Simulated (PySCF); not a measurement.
# C₄H₉NO₃Si₂: what the fields show

Input file:

```
{"job": {"kind": "nmr", "xc": "PBE0", "basis": "pcSseg-1"}, "charge": 0, "multiplicity": 1}
C     -2.609671    -0.350716     1.102131
C     -1.699104    -0.483043     0.159001
C     -1.807434    -1.042654    -1.230170
O     -0.453454    -0.878574    -1.658531
Si     0.132774    -0.261064    -0.230586
O      1.194337    -1.146311     0.570721
Si     2.588126    -0.826973     1.407866
C      1.022261     1.421546    -0.430847
N      0.550265     2.330149    -1.303311
O      2.018757     1.629242     0.240695
H     -2.366018     0.063377     2.065285
H     -3.634737    -0.656604     0.951901
H     -2.073229    -2.100351    -1.258355
H     -2.470130    -0.483569    -1.894059
H      2.817645    -2.165435     1.960306
H      2.285575     0.133193     2.456297
H      3.632351    -0.460179     0.466056
H     -0.204668     2.102666    -1.924469
H      1.066550     3.184551    -1.457392
```

Launched as:

```sh
OMP_NUM_THREADS=1 python probes_run.py task.json out
```

Geometry: GFN2-xTB.

Theory: PBE0/pcSseg-1, SCF density, gas phase, non-relativistic in PySCF 2.14.0.

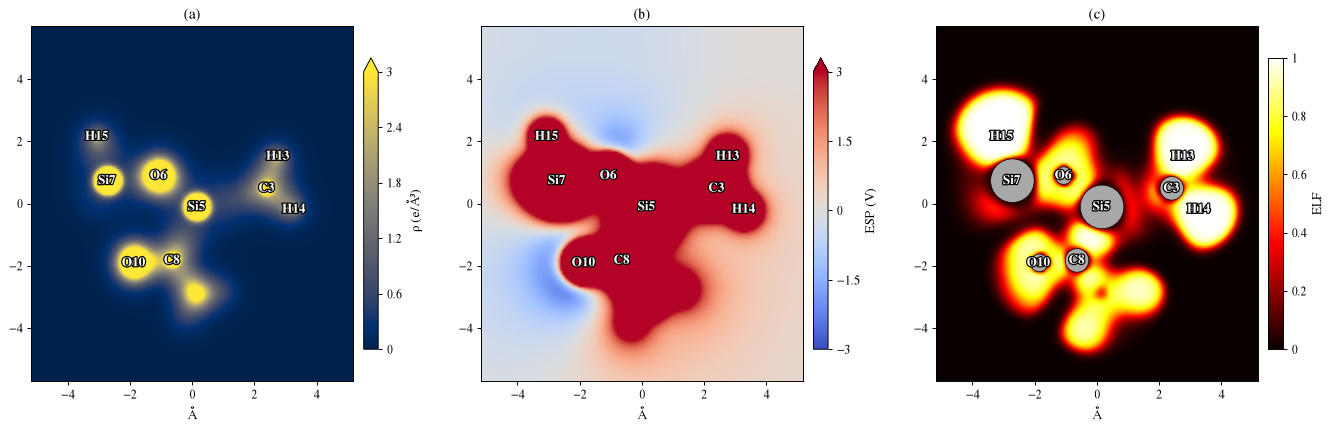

Figure 1. (a) electron density; (b) electrostatic potential; (c) ELF on the plane of atoms O6, Si7 and H15. Grey discs cover the atomic cores in the ELF map.

Question: Describe what can be read from this map.

Answer:
- Atoms in the plane: C, Si, O and H.
- C–O (1.22 Å): ρ at the midpoint is about 3.2 e/Å³; the ELF peaks at about 0.85 between the atoms; a multiple bond.
- Si–O (1.60 Å): the density is about 1.2 e/Å³ at the midpoint; the ELF peaks at about 0.85 between the atoms (a short, strongly polar bond).
- C–Si (1.91 Å): the density is about 0.95 e/Å³ at the midpoint; the ELF peaks at about 1 between the atoms (a covalent bond).
- The ELF also peaks beside O10 and O6, away from the bonds: lone-pair regions.
- In this plane, outside the dense part of the molecule, the potential is most negative (−2.0 V) near O10.

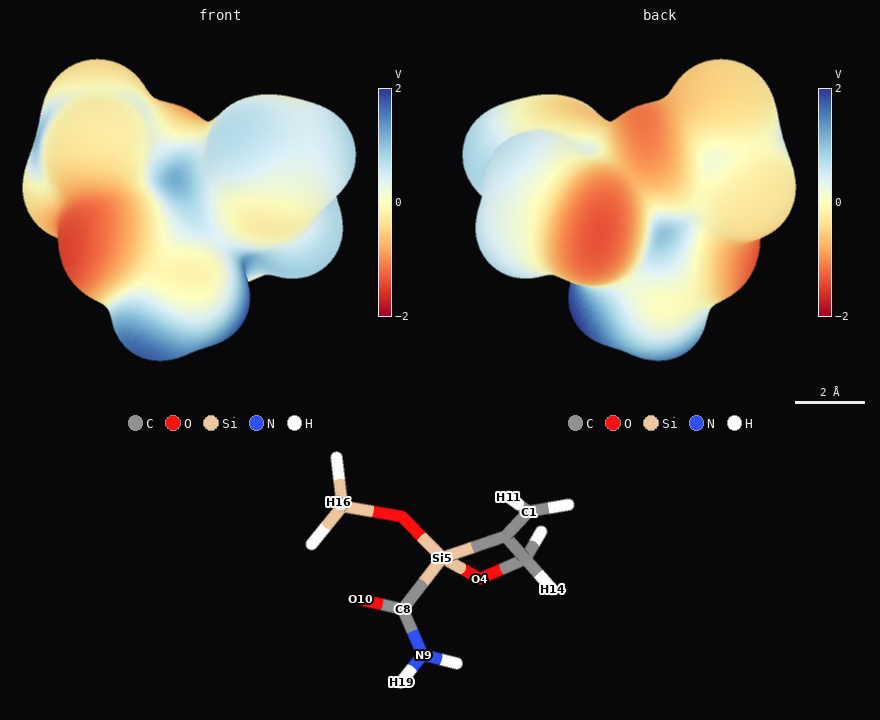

Figure 2. The molecular electrostatic potential painted on the density surface at 0.001 e/bohr³, seen from the front and from behind; red is negative and blue positive. The bare structure is drawn below in the same view.

Question: Where is the surface potential most negative and most positive?

Answer: The most negative region (about −1.4 V) lies over O10, the most positive (about +1.9 V) over H18. O10 is a likely acceptor of a hydrogen bond.

Question: How polar is the molecule by this calculation?

Answer: Its dipole moment is 3.78 D.

The PBE0/pcSseg-1 NMR shielding run behind this (19 atoms in its input) took 64 s of wall time on one thread of Arm Neoverse V1, with a peak memory of 1 GiB. The host was shared with other jobs.
